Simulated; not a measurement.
# CBr2FI: an energy map over bond length C2–Br4 and bond length C2–I5

Aim: map the energy of CBr2FI, SMILES FC(Br)(Br)I over two coordinates, and find its wells, ridges and stiffness.

The runs use an electronic-structure code; RKS PBE-D4/def2-SVP.

### Step 1. The system as given

SMILES `FC(Br)(Br)I`, 5 atoms, charge 0, spin multiplicity 1.

Atoms are counted from 1 here; the program's logs count them from 0.

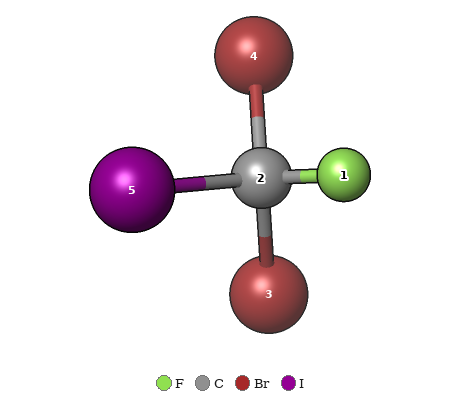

As it starts; fluorine green, carbon grey, bromine red, iodine purple; atoms are numbered from 1 in the order of the file.

Coordinates:

```
F     1.2181   -0.7603    0.3201
C     0.0860   -0.1152    0.0243
Br   -1.1248   -0.2368    1.5568
Br   -0.7213   -0.9512   -1.5489
I     0.5920    1.9899   -0.3937
```

This geometry comes from a loose relaxation at PBE in a small basis, which is not shown.

### Step 2. Geometry optimisation

File input.yaml:

```yaml
crystal:
  periodic: [false, false, false]
  atoms:
    - { symbol: F, position_ang: [1.218085, -0.760343, 0.320128] }
    - { symbol: C, position_ang: [0.086028, -0.11522, 0.024275] }
    - { symbol: Br, position_ang: [-1.124758, -0.236757, 1.556799] }
    - { symbol: Br, position_ang: [-0.721312, -0.951205, -1.548872] }
    - { symbol: I, position_ang: [0.591956, 1.989925, -0.39373] }
basis:
  gaussian: { orbitals: def2-SVP }
hamiltonian:
  xc: pbe
  dispersion: d4
output:
  forces: true
relax:
  f_tol: 0.003
  max_steps: 120
```

Started as:

```console
> dft run input.yaml --threads 1 --pin off --max-ram 2560MiB --backend cpu --events-out ev --progress --plain --runs-dir out
```

What it wrote, shortened:

```text
Warning: RAYON_NUM_THREADS=1 ignored (pool sized by the plan → 1); use --threads N
[...]
Functional definition: PBE
[...]
1312 factors; their error is unknown
[...]
mean field -151901.64426983 eV, -5582.2824642838 hartree, gradient 2.7e-5 eV, S^2 0.000000; 0 other end points of the search recorded, 0 dependent functions left out
[...]
reference -151901.64429766 eV, -5582.2824653064 hartree; 55, 55 occupied and 63, 63 virtual orbitals, 1312 factors
relax step   1: F+E_penalty+E_count = -151901.87535337 eV  Δ(F+E_penalty+E_count) = +0.000e0 eV  max|allowed force component| = 2.991e-2 eV/Å  Δτ_max = 0.0000 Å  (26 SCF iters, accepted)
[...]
relax step   4: F+E_penalty+E_count = -151901.87544063 eV  Δ(F+E_penalty+E_count) = -3.049e-6 eV  max|allowed force component| = 6.001e-3 eV/Å  Δτ_max = 0.0005 Å  (20 SCF iters, accepted)
[...]
relax step   5: F+E_penalty+E_count = -151901.87544144 eV  Δ(F+E_penalty+E_count) = -8.054e-7 eV  max|allowed force component| = 5.365e-5 eV/Å  Δτ_max = 0.0001 Å  (19 SCF iters, accepted)
1312 factors; their error is unknown
mean field -151901.64440255 eV, -5582.2824691612 hartree, gradient 1.4e-5 eV, S^2 0.000000; 1 other end points of the search recorded, 0 dependent functions left out
[...]
reference -151901.64443038 eV, -5582.2824701839 hartree; 55, 55 occupied and 63, 63 virtual orbitals, 1312 factors
Total energy: -151901.87546927 eV, -5582.2909607064 hartree
Atom 0 at     1.218768    -0.762424     0.320677 Å, force     0.000026     0.000022     0.000008 eV/Å
Atom 1 at     0.087553    -0.116361     0.025170 Å, force    -0.000008    -0.000010     0.000022 eV/Å
Atom 2 at    -1.125145    -0.236297     1.556191 Å, force     0.000006    -0.000004    -0.000054 eV/Å
Atom 3 at    -0.721924    -0.950576    -1.548955 Å, force    -0.000023     0.000021     0.000024 eV/Å
Atom 4 at     0.590748     1.992059    -0.394483 Å, force    -0.000002    -0.000029    -0.000001 eV/Å
Dipole moment:    -0.051870     0.060123    -0.020567 e Å
```

It took 44 s on 1 thread of Arm Neoverse N1, shared host; peak memory 0.17 GiB.

Step by step:

```csv
step,energy from step 1 (eV),largest force component (eV/Å)
1,0.0000,0.0299
2,0.0000,0.0318
3,-0.0001,0.0092
4,-0.0001,0.0060
5,-0.0001,0.0001
```

Bonds that changed most:

```csv
bond,before (Å),after (Å),change (Å)
C2–I5,2.205,2.208,+0.003
C2–Br4,1.956,1.957,+0.001
F1–C2,1.336,1.336,-0.000
C2–Br3,1.957,1.957,-0.000
```

### Step 3. Setting up the map

- bond length C2–Br4: 11 values from 1.605 to 2.935 Å
- bond length C2–I5: 11 values from 1.899 to 3.091 Å

Nothing else is relaxed (all other coordinates rigid). Energies count from the relaxed molecule at the same level. Points are written as (first, second).

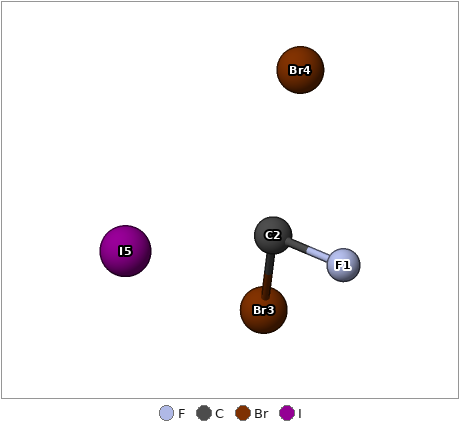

The geometry at (2.536 Å, 2.614 Å).

Below, 3 of the grid's runs; all are launched alike.

### Step 4. The run at (2.536 Å, 2.614 Å)

File input.yaml:

```yaml
crystal:
  periodic: [false, false, false]
  atoms:
    - { symbol: F, position_ang: [1.218768, -0.762424, 0.320677] }
    - { symbol: C, position_ang: [0.087553, -0.116361, 0.02517] }
    - { symbol: Br, position_ang: [-1.125145, -0.236297, 1.556191] }
    - { symbol: Br, position_ang: [-0.961528, -1.197503, -2.014894] }
    - { symbol: I, position_ang: [0.683306, 2.37988, -0.471674] }
basis:
  gaussian: { orbitals: def2-SVP }
hamiltonian:
  xc: pbe
  dispersion: d4
output:
  forces: true
```

Started as:

```console
> dft run input.yaml --threads 1 --pin off --max-ram 2560MiB --backend cpu --events-out ev --progress --plain --runs-dir out
```

What it wrote, shortened:

```text
Warning: RAYON_NUM_THREADS=1 ignored (pool sized by the plan → 1); use --threads N
[...]
[... 1 set-up line as earlier in the session ...]
[...]
1312 factors; their error is unknown
[...]
mean field -151900.01191534 eV, -5582.2224763628 hartree, gradient 3.2e-5 eV, S^2 0.000000; 4 other end points of the search recorded, 0 dependent functions left out
[...]
reference -151900.01194543 eV, -5582.2224774685 hartree; 55, 55 occupied and 63, 63 virtual orbitals, 1312 factors
Total energy: -151900.21417955 eV, -5582.2299094354 hartree
Atom 0 at     1.218768    -0.762424     0.320677 Å, force    -1.368639     0.828868    -0.894336 eV/Å
Atom 1 at     0.087553    -0.116361     0.025170 Å, force     0.406679    -0.039640    -0.140160 eV/Å
Atom 2 at    -1.125145    -0.236297     1.556191 Å, force     0.444979     0.129523    -1.057110 eV/Å
Atom 3 at    -0.961528    -1.197503    -2.014894 Å, force     1.003536     1.034676     1.851284 eV/Å
Atom 4 at     0.683306     2.379880    -0.471674 Å, force    -0.486555    -1.953427     0.240322 eV/Å
Dipole moment:     0.014530     0.091058     0.381223 e Å
```

It took 11 s on 1 thread of Arm Neoverse N1, shared host; peak memory 0.16 GiB.

Energy on the map's scale: 160 kJ/mol.

### Step 5. Grid point (1.738 Å, 2.614 Å)

input.yaml: that of step 4 with these lines changed.

```diff
@@ -6,3 +6,3 @@
     - { symbol: Br, position_ang: [-1.125145, -0.236297, 1.556191] }
-    - { symbol: Br, position_ang: [-0.961528, -1.197503, -2.014894] }
+    - { symbol: Br, position_ang: [-0.631415, -0.857301, -1.372949] }
     - { symbol: I, position_ang: [0.683306, 2.37988, -0.471674] }
```

Started as:

```console
> dft run input.yaml --threads 1 --pin off --max-ram 2560MiB --backend cpu --events-out ev --progress --plain --runs-dir out
```

What it wrote, shortened:

```text
Warning: RAYON_NUM_THREADS=1 ignored (pool sized by the plan → 1); use --threads N
[...]
[... 1 set-up line as earlier in the session ...]
[...]
1312 factors; their error is unknown
[...]
mean field -151900.78860996 eV, -5582.2510193636 hartree, gradient 5.1e-5 eV, S^2 0.000000; 0 other end points of the search recorded, 0 dependent functions left out
[...]
reference -151900.78863818 eV, -5582.2510204004 hartree; 55, 55 occupied and 63, 63 virtual orbitals, 1312 factors
Total energy: -151901.01627998 eV, -5582.2593860824 hartree
Atom 0 at     1.218768    -0.762424     0.320677 Å, force     0.535753     0.696217     0.404319 eV/Å
Atom 1 at     0.087553    -0.116361     0.025170 Å, force     1.526141     1.751665     3.060713 eV/Å
Atom 2 at    -1.125145    -0.236297     1.556191 Å, force     0.201366     0.518282     0.264006 eV/Å
Atom 3 at    -0.631415    -0.857301    -1.372949 Å, force    -1.955638    -1.459533    -4.136270 eV/Å
Atom 4 at     0.683306     2.379880    -0.471674 Å, force    -0.307622    -1.506631     0.407233 eV/Å
Dipole moment:    -0.207828    -0.323367    -0.095062 e Å
```

Run time: 7.2 s. Hardware: 1 thread of Arm Neoverse N1, shared host; peak memory 0.16 GiB.

On the map this point reads 83 kJ/mol.

### Step 6. Point (2.004 Å, 2.256 Å)

input.yaml: that of step 5 with these lines changed.

```diff
@@ -6,4 +6,4 @@
     - { symbol: Br, position_ang: [-1.125145, -0.236297, 1.556191] }
-    - { symbol: Br, position_ang: [-0.631415, -0.857301, -1.372949] }
-    - { symbol: I, position_ang: [0.683306, 2.37988, -0.471674] }
+    - { symbol: Br, position_ang: [-0.741453, -0.970702, -1.586931] }
+    - { symbol: I, position_ang: [0.601714, 2.038007, -0.403629] }
 basis:
```

Started as:

```console
> dft run input.yaml --threads 1 --pin off --max-ram 2560MiB --backend cpu --events-out ev --progress --plain --runs-dir out
```

What it wrote, shortened:

```text
Warning: RAYON_NUM_THREADS=1 ignored (pool sized by the plan → 1); use --threads N
[...]
[... 1 set-up line as earlier in the session ...]
[...]
1312 factors; their error is unknown
[...]
mean field -151901.61764124 eV, -5582.2814857012 hartree, gradient 7.7e-5 eV, S^2 0.000000; 0 other end points of the search recorded, 0 dependent functions left out
[...]
reference -151901.61766935 eV, -5582.2814867340 hartree; 55, 55 occupied and 63, 63 virtual orbitals, 1312 factors
Total energy: -151901.84616598 eV, -5582.2898838305 hartree
Atom 0 at     1.218768    -0.762424     0.320677 Å, force    -0.198063     0.137456    -0.137403 eV/Å
Atom 1 at     0.087553    -0.116361     0.025170 Å, force    -0.029927     0.025284    -0.277509 eV/Å
Atom 2 at    -1.125145    -0.236297     1.556191 Å, force     0.069899     0.030684    -0.157084 eV/Å
Atom 3 at    -0.741453    -0.970702    -1.586931 Å, force     0.285562     0.311086     0.511008 eV/Å
Atom 4 at     0.601714     2.038007    -0.403629 Å, force    -0.127471    -0.504510     0.060989 eV/Å
Dipole moment:    -0.050156     0.054394     0.013436 e Å
```

Wall time 7.4 s (1 thread of Arm Neoverse N1, shared host); peak memory 0.16 GiB.

Energy on the map's scale: 2.8 kJ/mol.

### Step 7. Energy over the grid

121 points were computed. Energies in kJ/mol, from the relaxed molecule at the same level:

| bond length C2–I5 (Å) ↓, bond length C2–Br4 (Å) → | 1.605 | 1.738 | 1.871 | 2.004 | 2.137 | 2.270 | 2.403 | 2.536 | 2.669 | 2.802 | 2.935 |
| --- | --- | --- | --- | --- | --- | --- | --- | --- | --- | --- | --- |
| 3.091 | 257 | 160 | 130 | 134 | 156 | 185 | 216 | 246 | 274 | 300 | 322 |
| 2.972 | 239 | 141 | 111 | 115 | 136 | 165 | 196 | 227 | 255 | 281 | 304 |
| 2.853 | 221 | 122 | 90 | 94 | 115 | 144 | 175 | 206 | 235 | 261 | 284 |
| 2.733 | 202 | 102 | 69 | 72 | 93 | 122 | 153 | 183 | 212 | 239 | 262 |
| 2.614 | 185 | 83 | 49 | 51 | 71 | 99 | 130 | 160 | 189 | 216 | 240 |
| 2.495 | 170 | 66 | 30 | 31 | 50 | 77 | 107 | 137 | 166 | 193 | 217 |
| 2.376 | 160 | 53 | 15 | 14 | 31 | 57 | 87 | 117 | 146 | 172 | 196 |
| 2.256 | 158 | 47 | 6 | 3 | 19 | 44 | 72 | 101 | 130 | 156 | 180 |
| 2.137 | 170 | 54 | 10 | 4 | 17 | 41 | 68 | 96 | 124 | 150 | 174 |
| 2.018 | 203 | 82 | 34 | 24 | 36 | 57 | 82 | 109 | 136 | 162 | 185 |
| 1.899 | 272 | 145 | 91 | 78 | 86 | 105 | 128 | 153 | 179 | 204 | 227 |

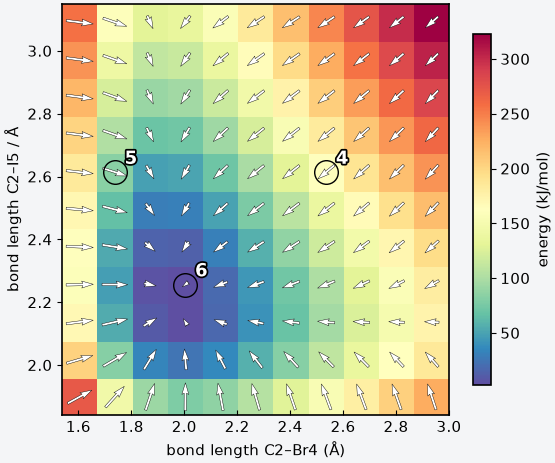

The map; numbers mark the steps of this session that print a point's run. In the figure: one coloured cell a grid point, arrows along the force (downhill), longer where it is stronger.

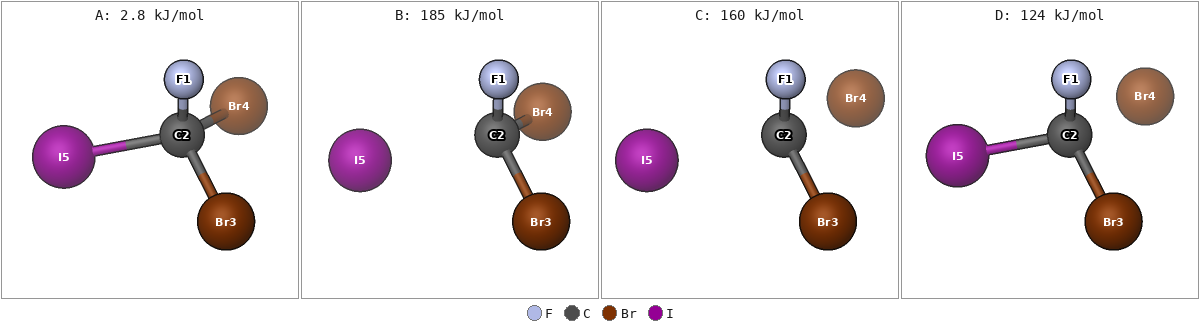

Structures on the grid, at one scale: A at (2.004 Å, 2.256 Å); B at (1.605 Å, 2.614 Å); C at (2.536 Å, 2.614 Å); D at (2.669 Å, 2.137 Å).

On the same grid, largest force on an atom (eV/Å):

| bond length C2–I5 (Å) ↓, bond length C2–Br4 (Å) → | 1.605 | 1.738 | 1.871 | 2.004 | 2.137 | 2.270 | 2.403 | 2.536 | 2.669 | 2.802 | 2.935 |
| --- | --- | --- | --- | --- | --- | --- | --- | --- | --- | --- | --- |
| 3.091 | 11.5 | 4.5 | 1.6 | 1.6 | 2.1 | 2.4 | 2.4 | 2.3 | 2.2 | 2.2 | 2.3 |
| 2.972 | 11.6 | 4.6 | 1.7 | 1.8 | 2.1 | 2.4 | 2.4 | 2.3 | 2.2 | 2.2 | 2.2 |
| 2.853 | 11.7 | 4.6 | 1.8 | 1.9 | 2.1 | 2.4 | 2.4 | 2.3 | 2.1 | 2.2 | 2.2 |
| 2.733 | 11.8 | 4.7 | 1.8 | 1.9 | 2.0 | 2.4 | 2.4 | 2.3 | 2.2 | 2.1 | 2.1 |
| 2.614 | 11.9 | 4.8 | 1.7 | 1.8 | 2.0 | 2.3 | 2.4 | 2.3 | 2.2 | 2.0 | 2.0 |
| 2.495 | 12.1 | 4.9 | 1.5 | 1.7 | 1.9 | 2.3 | 2.4 | 2.3 | 2.2 | 2.0 | 1.9 |
| 2.376 | 12.4 | 5.1 | 1.2 | 1.3 | 1.8 | 2.2 | 2.3 | 2.3 | 2.2 | 2.0 | 1.8 |
| 2.256 | 12.7 | 5.4 | 1.4 | 0.7 | 1.7 | 2.1 | 2.3 | 2.3 | 2.1 | 2.0 | 1.8 |
| 2.137 | 13.1 | 5.7 | 1.7 | 0.8 | 1.5 | 2.0 | 2.2 | 2.2 | 2.1 | 1.9 | 1.8 |
| 2.018 | 13.5 | 6.0 | 3.3 | 3.0 | 2.8 | 2.6 | 2.4 | 2.3 | 2.3 | 2.2 | 2.2 |
| 1.899 | 14.1 | 7.5 | 7.0 | 6.7 | 6.3 | 6.1 | 5.9 | 5.8 | 5.7 | 5.6 | 5.6 |

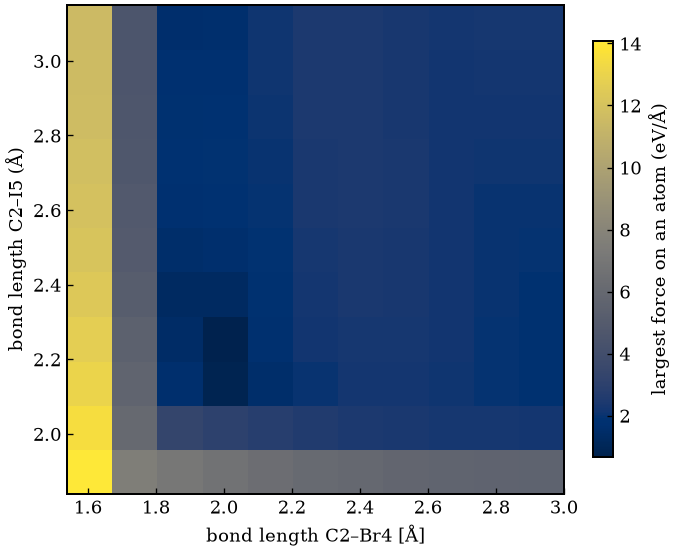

The largest force on an atom over the grid. In the figure: one coloured cell a grid point.

### Step 8. What came out

| quantity | value |
| --- | --- |
| lowest point | (2.004 Å, 2.256 Å), 2.8 kJ/mol |
| highest computed point | (2.935 Å, 3.091 Å), 320 kJ/mol above the lowest |
| largest force on an atom (eV/Å) | 0.7 at (2.004 Å, 2.256 Å) to 14.1 at (1.605 Å, 1.899 Å); 0.7 at the lowest point |
| time for the whole task | 22 min on 1 thread, shared host |

In words: The lowest computed point is at (2.004 Å, 2.256 Å), 2.8 kJ/mol from the relaxed molecule at the same level. It is the only kind of minimum in the scanned range. The highest computed point, (2.935 Å, 3.091 Å), lies 320 kJ/mol above the lowest. Round the minimum the valley is somewhat tilted: raising bond length C2–Br4 shifts the best value of bond length C2–I5 downwards (coupling k₁₂/√(k₁₁k₂₂) about 0.1).
